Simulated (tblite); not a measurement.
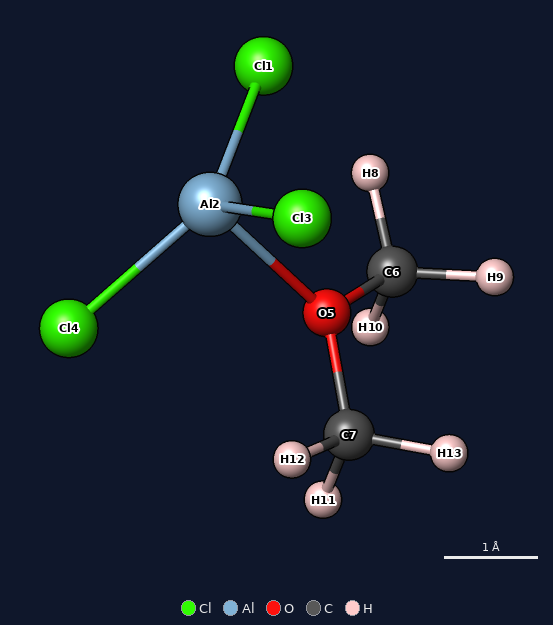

*The input geometry (ball-and-stick view, seen at a tilt; atoms are numbered from 1 in the order of the input). Sticks mark near contacts.*

Bond lengths as drawn: Al–Cl 2.06 to 2.11 Å, Al–O 2.00 Å, C–H 1.10 to 1.12 Å and C–O 1.38 Å.

**Run report: C$_{2}$H$_{6}$AlCl$_{3}$O, geometry relaxation (part 1 of 2)**

The run: geometry relaxation of C$_{2}$H$_{6}$AlCl$_{3}$O, SMILES C[O+](C)[Al-]([Cl])([Cl])[Cl]. Method and program: GFN2-xTB geometry optimisation, gas phase (tblite 0.8.0).

**Output**
```
step      E/eV     max force
  0    -716.07730    2.815
  1    -716.33153    2.288
  2    -716.54773    1.551
  3    -716.73214    0.968
  4    -716.87564    0.580
  5    -716.92677    0.443
  6    -716.95028    0.448
  7    -716.97457    0.447
  8    -716.99164    0.360
  9    -717.00030    0.264
 10    -717.00488    0.187
 11    -717.00828    0.178
 12    -717.01148    0.180
 13    -717.01373    0.107
 14    -717.01478    0.099
 15    -717.01533    0.076
 16    -717.01581    0.050
 17    -717.01628    0.058
 18    -717.01672    0.064
 19    -717.01719    0.059
 20    -717.01779    0.070
 21    -717.01849    0.069
 22    -717.01906    0.066
 23    -717.01934    0.042
 24    -717.01945    0.024
 25    -717.01953    0.029
 26    -717.01963    0.031
 27    -717.01975    0.028
 28    -717.01985    0.024
 29    -717.01994    0.024
 30    -717.01999    0.020
 31    -717.02004    0.019
 32    -717.02009    0.021
 33    -717.02013    0.018
 34    -717.02016    0.012
 35    -717.02017    0.009
```

**Trajectory as extended XYZ (Å, eV, eV/Å), 36 frames, from step=0 to step=35**
```
13
Properties=species:S:1:pos:R:3:forces:R:3 step=0 energy=-716.07730
Cl    2.0814   -0.3466    0.0406   -0.2660   0.3240  -2.7840
Al   -0.0023    0.0067   -0.0352    0.2220  -0.2320   0.8100
Cl   -0.7046    1.9417   -0.0061    0.0730  -0.0860  -0.3980
Cl   -1.3354   -1.5819   -0.0897    0.0870   0.0840  -0.6600
O     0.0847   -0.2101    1.9504    0.1830   0.3000  -0.6680
C     1.2536   -0.4889    2.6229    1.4290  -0.4340   2.2690
C    -1.0267   -0.0786    2.7563   -1.1030  -0.0430   1.4540
H     2.0891   -0.5576    1.9021   -0.7020  -0.1450   1.3550
H     1.5269    0.3072    3.3531   -0.3420  -0.2350  -0.2310
H     1.1870   -1.4456    3.1939   -0.1030   0.4230  -0.2820
H    -1.2311   -1.0220    3.3243    0.1820   0.4750  -0.3460
H    -1.9065    0.1257    2.1334    0.2990   0.0330   0.0950
H    -0.9194    0.7419    3.5155    0.0410  -0.4640  -0.6140
13
Properties=species:S:1:pos:R:3:forces:R:3 step=1 energy=-716.33153
Cl    2.0776   -0.3420    0.0008   -0.2440   0.2610  -2.2600
Al    0.0009    0.0034   -0.0236    0.1710  -0.1690   0.7110
Cl   -0.7036    1.9404   -0.0118    0.0630  -0.0970  -0.3800
Cl   -1.3342   -1.5807   -0.0991    0.0530   0.0640  -0.6310
O     0.0873   -0.2058    1.9409    0.3000   0.1040   0.5980
C     1.2741   -0.4951    2.6553    0.1260  -0.0400   0.6800
C    -1.0425   -0.0793    2.7771   -0.2120  -0.0200   0.1730
H     2.0791   -0.5597    1.9214   -0.2320  -0.1640   0.9090
H     1.5220    0.3039    3.3498   -0.1420   0.1560   0.2560
H     1.1855   -1.4396    3.1898   -0.1030  -0.0910   0.1230
H    -1.2285   -1.0152    3.3194    0.0610   0.0700  -0.0610
H    -1.9022    0.1262    2.1348    0.1220   0.0460   0.1040
H    -0.9188    0.7353    3.5067    0.0360  -0.1190  -0.2200
13
Properties=species:S:1:pos:R:3:forces:R:3 step=2 energy=-716.54773
Cl    2.0694   -0.3329   -0.0775   -0.2130   0.1740  -1.5260
Al    0.0069   -0.0026    0.0006    0.0710  -0.0750   0.4970
Cl   -0.7014    1.9373   -0.0245    0.0580  -0.1380  -0.3130
Cl   -1.3322   -1.5784   -0.1202    0.0440   0.0640  -0.5310
O     0.0964   -0.2010    1.9521    0.1490  -0.0010   0.9040
C     1.2870   -0.4990    2.6885   -0.6690   0.2060  -0.2320
C    -1.0555   -0.0801    2.7914    0.4500  -0.0180  -0.5440
H     2.0683   -0.5650    1.9545    0.3080  -0.1540   0.2340
H     1.5160    0.3064    3.3550    0.0360   0.4320   0.6590
H     1.1821   -1.4391    3.1912   -0.1050  -0.4920   0.4820
H    -1.2257   -1.0102    3.3155   -0.0690  -0.3000   0.1910
H    -1.8970    0.1276    2.1381   -0.0710   0.0610  -0.0130
H    -0.9175    0.7290    3.4968    0.0110   0.2400   0.1910
13
Properties=species:S:1:pos:R:3:forces:R:3 step=3 energy=-716.73214
Cl    2.0572   -0.3208   -0.1827   -0.1940   0.0980  -0.8770
Al    0.0138   -0.0097    0.0333   -0.0120   0.0050   0.2050
Cl   -0.6982    1.9313   -0.0428    0.0520  -0.1690  -0.2130
Cl   -1.3292   -1.5748   -0.1508    0.0520   0.0740  -0.3890
O     0.1066   -0.1959    1.9756    0.0010  -0.0580   0.6070
C     1.2889   -0.4995    2.7198   -0.8030   0.2370  -0.4850
C    -1.0603   -0.0814    2.7976    0.6510  -0.0200  -0.6060
H     2.0645   -0.5730    1.9898    0.5590  -0.1050  -0.1820
H     1.5108    0.3169    3.3729    0.1000   0.3600   0.7560
H     1.1767   -1.4480    3.2020   -0.0890  -0.4640   0.6090
H    -1.2244   -1.0112    3.3153   -0.1370  -0.3890   0.2730
H    -1.8935    0.1302    2.1404   -0.1350   0.0490  -0.1080
H    -0.9163    0.7279    3.4912   -0.0450   0.3820   0.4080
13
Properties=species:S:1:pos:R:3:forces:R:3 step=4 energy=-716.87564
Cl    2.0405   -0.3062   -0.3099   -0.2360   0.0480  -0.3720
Al    0.0207   -0.0170    0.0704   -0.0070   0.0410  -0.1460
Cl   -0.6937    1.9216   -0.0657    0.0400  -0.1640  -0.0960
Cl   -1.3249   -1.5694   -0.1901    0.0700   0.0810  -0.2260
O     0.1163   -0.1911    2.0039   -0.0720  -0.0860   0.0610
C     1.2817   -0.4975    2.7504   -0.3260   0.1070  -0.3990
C    -1.0565   -0.0832    2.7990    0.3930   0.0310  -0.2460
H     2.0700   -0.5831    2.0239    0.4200  -0.0170  -0.1860
H     1.5064    0.3319    3.4043    0.0580   0.0060   0.5770
H     1.1694   -1.4628    3.2237   -0.0590  -0.0950   0.5370
H    -1.2254   -1.0178    3.3193   -0.1350  -0.2100   0.1980
H    -1.8916    0.1337    2.1401   -0.0230  -0.0040  -0.0960
H    -0.9162    0.7330    3.4923   -0.1210   0.2620   0.3930
13
Properties=species:S:1:pos:R:3:forces:R:3 step=5 energy=-716.92677
Cl    2.0254   -0.2961   -0.3964   -0.2650   0.0250  -0.1350
Al    0.0253   -0.0210    0.0901    0.0280   0.0310  -0.3630
Cl   -0.6902    1.9127   -0.0815    0.0200  -0.1200  -0.0280
Cl   -1.3207   -1.5645   -0.2183    0.0750   0.0730  -0.1300
O     0.1211   -0.1893    2.0186   -0.0350  -0.0890  -0.1930
C     1.2769   -0.4959    2.7663    0.0430   0.0000  -0.1680
C    -1.0508   -0.0836    2.8000    0.0790   0.0580   0.0540
H     2.0783   -0.5894    2.0444    0.2440   0.0390  -0.0890
H     1.5038    0.3387    3.4319   -0.0090  -0.2680   0.3340
H     1.1639   -1.4706    3.2453   -0.0370   0.2060   0.3900
H    -1.2280   -1.0236    3.3241   -0.0920  -0.0010   0.0930
H    -1.8896    0.1356    2.1387    0.0960  -0.0410  -0.0380
H    -0.9186    0.7389    3.4985   -0.1480   0.0860   0.2730
13
Properties=species:S:1:pos:R:3:forces:R:3 step=6 energy=-716.95028
Cl    2.0117   -0.2896   -0.4508   -0.2270   0.0060  -0.0350
Al    0.0288   -0.0230    0.0953    0.0240   0.0150  -0.4470
Cl   -0.6878    1.9055   -0.0913   -0.0040  -0.0600   0.0040
Cl   -1.3170   -1.5604   -0.2374    0.0630   0.0520  -0.0830
O     0.1238   -0.1897    2.0239   -0.0030  -0.0760  -0.1910
C     1.2759   -0.4953    2.7741    0.2010  -0.0510  -0.0180
C    -1.0474   -0.0827    2.8025   -0.0600   0.0550   0.1690
H     2.0866   -0.5923    2.0560    0.1200   0.0620  -0.0050
H     1.5018    0.3374    3.4533   -0.0470  -0.3710   0.1560
H     1.1600   -1.4708    3.2643   -0.0200   0.3290   0.2610
H    -1.2309   -1.0261    3.3281   -0.0520   0.1190   0.0290
H    -1.8862    0.1358    2.1376    0.1400  -0.0480  -0.0020
H    -0.9225    0.7432    3.5061   -0.1350  -0.0330   0.1610
13
Properties=species:S:1:pos:R:3:forces:R:3 step=7 energy=-716.97457
Cl    1.9924   -0.2827   -0.5086   -0.1100  -0.0210   0.0230
Al    0.0329   -0.0248    0.0908   -0.0200  -0.0030  -0.4470
Cl   -0.6855    1.8968   -0.1016   -0.0410   0.0330   0.0280
Cl   -1.3117   -1.5550   -0.2593    0.0270   0.0060  -0.0470
O     0.1267   -0.1919    2.0270    0.0370  -0.0420  -0.0670
C     1.2781   -0.4954    2.7808    0.2490  -0.0790   0.1260
C    -1.0442   -0.0806    2.8077   -0.1240   0.0310   0.1920
H     2.0984   -0.5941    2.0678   -0.0040   0.0690   0.0850
H     1.4988    0.3282    3.4795   -0.0640  -0.3650  -0.0290
H     1.1554   -1.4642    3.2902    0.0030   0.3440   0.0990
H    -1.2351   -1.0265    3.3331   -0.0070   0.1980  -0.0160
H    -1.8798    0.1351    2.1364    0.1440  -0.0350   0.0260
H    -0.9296    0.7471    3.5179   -0.0900  -0.1360   0.0280
13
Properties=species:S:1:pos:R:3:forces:R:3 step=8 energy=-716.99164
Cl    1.9759   -0.2785   -0.5472    0.0420  -0.0470   0.0190
Al    0.0350   -0.0258    0.0762   -0.0890  -0.0030  -0.3490
Cl   -0.6848    1.8910   -0.1081   -0.0720   0.1110   0.0350
Cl   -1.3073   -1.5509   -0.2759   -0.0230  -0.0490  -0.0370
O     0.1292   -0.1949    2.0284    0.0610  -0.0010   0.0690
C     1.2827   -0.4966    2.7850    0.1670  -0.0670   0.1700
C    -1.0423   -0.0783    2.8134   -0.0860   0.0020   0.1160
H     2.1087   -0.5937    2.0760   -0.0710   0.0530   0.1350
H     1.4958    0.3138    3.4993   -0.0390  -0.2200  -0.1130
H     1.1522   -1.4527    3.3128    0.0220   0.2100  -0.0090
H    -1.2388   -1.0235    3.3374    0.0160   0.1780  -0.0140
H    -1.8724    0.1338    2.1357    0.1040  -0.0070   0.0270
H    -0.9370    0.7481    3.5287   -0.0330  -0.1580  -0.0510
13
Properties=species:S:1:pos:R:3:forces:R:3 step=9 energy=-717.00030
Cl    1.9692   -0.2781   -0.5593    0.1290  -0.0570  -0.0040
Al    0.0337   -0.0258    0.0598   -0.1250   0.0160  -0.2320
Cl   -0.6860    1.8905   -0.1096   -0.0800   0.1310   0.0300
Cl   -1.3057   -1.5500   -0.2832   -0.0570  -0.0830  -0.0440
O     0.1309   -0.1970    2.0297    0.0590   0.0270   0.1130
C     1.2870   -0.4980    2.7869    0.0420  -0.0330   0.1130
C    -1.0418   -0.0770    2.8170   -0.0080  -0.0150   0.0170
H     2.1135   -0.5920    2.0800   -0.0610   0.0270   0.1270
H     1.4941    0.3021    3.5069    0.0050  -0.0360  -0.0720
H     1.1513   -1.4428    3.3240    0.0260   0.0230  -0.0230
H    -1.2407   -1.0190    3.3396    0.0120   0.0890   0.0190
H    -1.8671    0.1329    2.1356    0.0520   0.0160   0.0070
H    -0.9416    0.7462    3.5342    0.0050  -0.1040  -0.0500
13
Properties=species:S:1:pos:R:3:forces:R:3 step=10 energy=-717.00488
Cl    1.9698   -0.2799   -0.5580    0.1220  -0.0530  -0.0130
Al    0.0302   -0.0250    0.0460   -0.1060   0.0330  -0.1500
Cl   -0.6884    1.8935   -0.1084   -0.0720   0.1100   0.0220
Cl   -1.3064   -1.5516   -0.2853   -0.0670  -0.0890  -0.0540
O     0.1324   -0.1976    2.0313    0.0390   0.0350   0.0780
C     1.2895   -0.4993    2.7879   -0.0490  -0.0010   0.0480
C    -1.0415   -0.0766    2.8184    0.0470  -0.0200  -0.0470
H     2.1144   -0.5902    2.0823   -0.0160   0.0030   0.0870
H     1.4938    0.2958    3.5074    0.0390   0.0940   0.0070
H     1.1518   -1.4377    3.3275    0.0220  -0.1110   0.0040
H    -1.2413   -1.0152    3.3410    0.0000   0.0010   0.0480
H    -1.8639    0.1326    2.1357    0.0160   0.0280  -0.0160
H    -0.9435    0.7432    3.5357    0.0250  -0.0300  -0.0140
13
Properties=species:S:1:pos:R:3:forces:R:3 step=11 energy=-717.00828
Cl    1.9731   -0.2825   -0.5550    0.0600  -0.0400  -0.0080
Al    0.0255   -0.0237    0.0332   -0.0570   0.0390  -0.0910
Cl   -0.6916    1.8980   -0.1067   -0.0570   0.0690   0.0140
Cl   -1.3084   -1.5547   -0.2870   -0.0560  -0.0720  -0.0600
O     0.1340   -0.1973    2.0333    0.0160   0.0310   0.0140
C     1.2906   -0.5002    2.7896   -0.0880   0.0200   0.0150
C    -1.0407   -0.0768    2.8186    0.0640  -0.0180  -0.0670
H     2.1142   -0.5888    2.0852    0.0250  -0.0150   0.0470
H     1.4945    0.2933    3.5070    0.0540   0.1560   0.0660
H     1.1528   -1.4363    3.3292    0.0160  -0.1700   0.0250
H    -1.2416   -1.0124    3.3427   -0.0070  -0.0580   0.0560
H    -1.8615    0.1330    2.1354   -0.0030   0.0290  -0.0310
H    -0.9441    0.7403    3.5362    0.0340   0.0310   0.0190
13
Properties=species:S:1:pos:R:3:forces:R:3 step=12 energy=-717.01148
Cl    1.9765   -0.2854   -0.5561   -0.0290  -0.0240   0.0070
Al    0.0203   -0.0219    0.0191   -0.0010   0.0330  -0.0420
Cl   -0.6958    1.9035   -0.1055   -0.0370   0.0170   0.0070
Cl   -1.3113   -1.5590   -0.2912   -0.0290  -0.0360  -0.0590
O     0.1362   -0.1963    2.0357   -0.0020   0.0140  -0.0440
C     1.2906   -0.5010    2.7931   -0.0730   0.0280   0.0120
C    -1.0391   -0.0773    2.8183    0.0450  -0.0090  -0.0490
H     2.1147   -0.5879    2.0903    0.0450  -0.0270   0.0230
H     1.4959    0.2936    3.5087    0.0450   0.1510   0.0860
H     1.1539   -1.4379    3.3322    0.0080  -0.1540   0.0230
H    -1.2420   -1.0106    3.3455   -0.0030  -0.0810   0.0370
H    -1.8588    0.1340    2.1346   -0.0100   0.0230  -0.0340
H    -0.9442    0.7381    3.5371    0.0390   0.0650   0.0320
13
Properties=species:S:1:pos:R:3:forces:R:3 step=13 energy=-717.01373
Cl    1.9770   -0.2873   -0.5640   -0.0890  -0.0130   0.0250
Al    0.0165   -0.0202    0.0077    0.0280   0.0180  -0.0130
Cl   -0.6997    1.9074   -0.1055   -0.0220  -0.0210   0.0050
Cl   -1.3136   -1.5625   -0.2980    0.0020   0.0040  -0.0490
O     0.1384   -0.1952    2.0377   -0.0060  -0.0080  -0.0550
C     1.2899   -0.5012    2.7982   -0.0200   0.0220   0.0250
C    -1.0374   -0.0778    2.8181    0.0080   0.0030  -0.0090
H     2.1162   -0.5881    2.0970    0.0330  -0.0280   0.0270
H     1.4973    0.2961    3.5135    0.0170   0.0890   0.0570
H     1.1544   -1.4415    3.3366    0.0030  -0.0760  -0.0030
H    -1.2425   -1.0103    3.3485    0.0100  -0.0570  -0.0010
H    -1.8562    0.1352    2.1333   -0.0040   0.0120  -0.0230
H    -0.9439    0.7374    3.5386    0.0400   0.0560   0.0140
13
Properties=species:S:1:pos:R:3:forces:R:3 step=14 energy=-717.01478
Cl    1.9745   -0.2878   -0.5734   -0.0920  -0.0120   0.0340
Al    0.0154   -0.0194    0.0026    0.0180   0.0050  -0.0030
Cl   -0.7018    1.9085   -0.1065   -0.0180  -0.0320   0.0080
Cl   -1.3143   -1.5638   -0.3043    0.0190   0.0260  -0.0380
O     0.1400   -0.1947    2.0387    0.0010  -0.0200  -0.0280
C     1.2896   -0.5010    2.8027    0.0170   0.0110   0.0310
C    -1.0364   -0.0780    2.8184   -0.0110   0.0080   0.0130
H     2.1179   -0.5890    2.1026    0.0140  -0.0210   0.0410
H     1.4980    0.2987    3.5185   -0.0080   0.0260   0.0150
H     1.1544   -1.4444    3.3401    0.0010  -0.0040  -0.0250
H    -1.2426   -1.0112    3.3501    0.0200  -0.0200  -0.0290
H    -1.8545    0.1361    2.1323    0.0040   0.0040  -0.0080
H    -0.9433    0.7380    3.5398    0.0370   0.0280  -0.0100
13
Properties=species:S:1:pos:R:3:forces:R:3 step=15 energy=-717.01533
Cl    1.9710   -0.2880   -0.5800   -0.0660  -0.0150   0.0340
Al    0.0154   -0.0191    0.0008   -0.0070  -0.0010   0.0030
Cl   -0.7031    1.9081   -0.1073   -0.0200  -0.0270   0.0100
Cl   -1.3141   -1.5637   -0.3089    0.0220   0.0300  -0.0310
O     0.1409   -0.1949    2.0392    0.0070  -0.0220   0.0010
C     1.2897   -0.5007    2.8059    0.0260   0.0040   0.0240
C    -1.0360   -0.0779    2.8188   -0.0100   0.0080   0.0140
H     2.1192   -0.5900    2.1067    0.0060  -0.0120   0.0460
H     1.4980    0.3005    3.5220   -0.0210  -0.0100  -0.0090
H     1.1542   -1.4460    3.3419    0.0000   0.0330  -0.0290
H    -1.2424   -1.0120    3.3504    0.0230   0.0060  -0.0390
H    -1.8535    0.1366    2.1317    0.0090   0.0010   0.0020
H    -0.9424    0.7390    3.5404    0.0310   0.0050  -0.0250
13
Properties=species:S:1:pos:R:3:forces:R:3 step=16 energy=-717.01581
Cl    1.9668   -0.2885   -0.5843   -0.0250  -0.0190   0.0280
Al    0.0152   -0.0188   -0.0006   -0.0330  -0.0030   0.0130
Cl   -0.7045    1.9072   -0.1077   -0.0240  -0.0150   0.0130
Cl   -1.3136   -1.5630   -0.3133    0.0160   0.0260  -0.0260
O     0.1418   -0.1955    2.0397    0.0120  -0.0170   0.0200
C     1.2900   -0.5003    2.8088    0.0180  -0.0010   0.0060
C    -1.0357   -0.0776    2.8193    0.0040   0.0060   0.0020
H     2.1204   -0.5911    2.1109    0.0080  -0.0020   0.0400
H     1.4976    0.3020    3.5247   -0.0280  -0.0310  -0.0200
H     1.1540   -1.4468    3.3428   -0.0020   0.0470  -0.0180
H    -1.2417   -1.0128    3.3499    0.0190   0.0220  -0.0370
H    -1.8526    0.1371    2.1312    0.0110   0.0000   0.0090
H    -0.9409    0.7401    3.5404    0.0240  -0.0110  -0.0300
13
Properties=species:S:1:pos:R:3:forces:R:3 step=17 energy=-717.01628
Cl    1.9627   -0.2897   -0.5857    0.0150  -0.0230   0.0190
Al    0.0141   -0.0184   -0.0022   -0.0500  -0.0010   0.0290
Cl   -0.7066    1.9062   -0.1074   -0.0290  -0.0010   0.0130
Cl   -1.3129   -1.5621   -0.3175    0.0030   0.0130  -0.0250
O     0.1427   -0.1964    2.0401    0.0150  -0.0070   0.0180
C     1.2905   -0.4998    2.8111    0.0020  -0.0040  -0.0150
C    -1.0353   -0.0773    2.8195    0.0210   0.0020  -0.0150
H     2.1218   -0.5922    2.1152    0.0180   0.0070   0.0240
H     1.4969    0.3031    3.5265   -0.0290  -0.0340  -0.0160
H     1.1540   -1.4469    3.3429   -0.0050   0.0390   0.0060
H    -1.2407   -1.0132    3.3486    0.0110   0.0250  -0.0250
H    -1.8516    0.1376    2.1308    0.0110   0.0020   0.0100
H    -0.9389    0.7409    3.5397    0.0170  -0.0160  -0.0260
13
Properties=species:S:1:pos:R:3:forces:R:3 step=18 energy=-717.01672
Cl    1.9596   -0.2917   -0.5837    0.0390  -0.0230   0.0100
Al    0.0119   -0.0178   -0.0038   -0.0460   0.0030   0.0440
Cl   -0.7094    1.9057   -0.1063   -0.0330   0.0110   0.0120
Cl   -1.3124   -1.5612   -0.3211   -0.0150  -0.0040  -0.0260
O     0.1437   -0.1975    2.0402    0.0140   0.0040  -0.0020
C     1.2909   -0.4994    2.8125   -0.0110  -0.0050  -0.0300
C    -1.0344   -0.0770    2.8191    0.0340  -0.0010  -0.0290
H     2.1233   -0.5928    2.1191    0.0310   0.0130   0.0030
H     1.4958    0.3035    3.5271   -0.0260  -0.0230   0.0000
H     1.1541   -1.4463    3.3425   -0.0080   0.0160   0.0320
H    -1.2394   -1.0131    3.3469    0.0020   0.0160  -0.0070
H    -1.8506    0.1381    2.1306    0.0080   0.0040   0.0070
H    -0.9364    0.7413    3.5385    0.0110  -0.0120  -0.0140
13
Properties=species:S:1:pos:R:3:forces:R:3 step=19 energy=-717.01719
Cl    1.9575   -0.2945   -0.5790    0.0430  -0.0190   0.0040
Al    0.0086   -0.0170   -0.0051   -0.0230   0.0060   0.0540
Cl   -0.7132    1.9056   -0.1045   -0.0340   0.0200   0.0100
Cl   -1.3124   -1.5605   -0.3248   -0.0320  -0.0200  -0.0280
O     0.1449   -0.1985    2.0397    0.0130   0.0140  -0.0320
C     1.2913   -0.4992    2.8130   -0.0150  -0.0070  -0.0350
C    -1.0329   -0.0767    2.8182    0.0360  -0.0030  -0.0350
H     2.1254   -0.5932    2.1227    0.0390   0.0170  -0.0180
H     1.4943    0.3036    3.5272   -0.0200  -0.0050   0.0170
H     1.1541   -1.4454    3.3422   -0.0120  -0.0090   0.0530
H    -1.2379   -1.0126    3.3449   -0.0060   0.0030   0.0110
H    -1.8495    0.1387    2.1305    0.0050   0.0080  -0.0010
H    -0.9334    0.7415    3.5367    0.0070  -0.0040   0.0000
```

Timing: the GFN2-xTB geometry optimisation behind this (13 atoms in its input) needed 0.7 s on one thread of Arm Neoverse V2. The host was shared, so the time is rough.
